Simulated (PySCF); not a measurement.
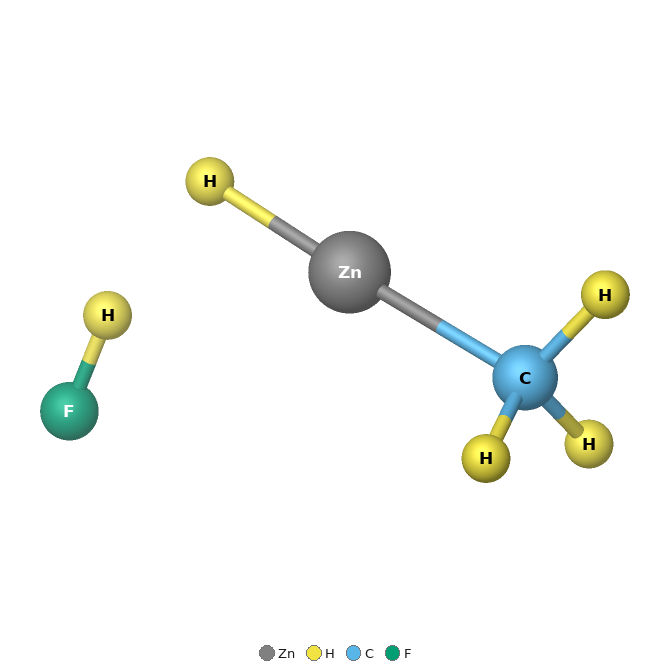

The picture shows a molecular structure as a ball-and-stick model. Every bond is drawn as one stick, whatever its order.

Computed geometry: PBE0-D4/def2-TZVP optimisation. No frequency run is at hand to confirm it as a minimum.

> Give the formula.

CH5FZn, 8 atoms: 1 carbon, 5 hydrogen, 1 fluorine and 1 zinc. Judged by distances it falls into 2 fragments: CH4Zn, HF.

> How many bonds of each kind are drawn?

3 C–H, 1 Zn–H, 1 F–H, 1 C–Zn. Sticks follow a distance rule.

Run time: the PBE0-D4/def2-TZVP run behind this (8 atoms in its input) took 8.6 min on 4 threads of Intel Xeon at 2.5 GHz. The host was shared, so the time is rough.
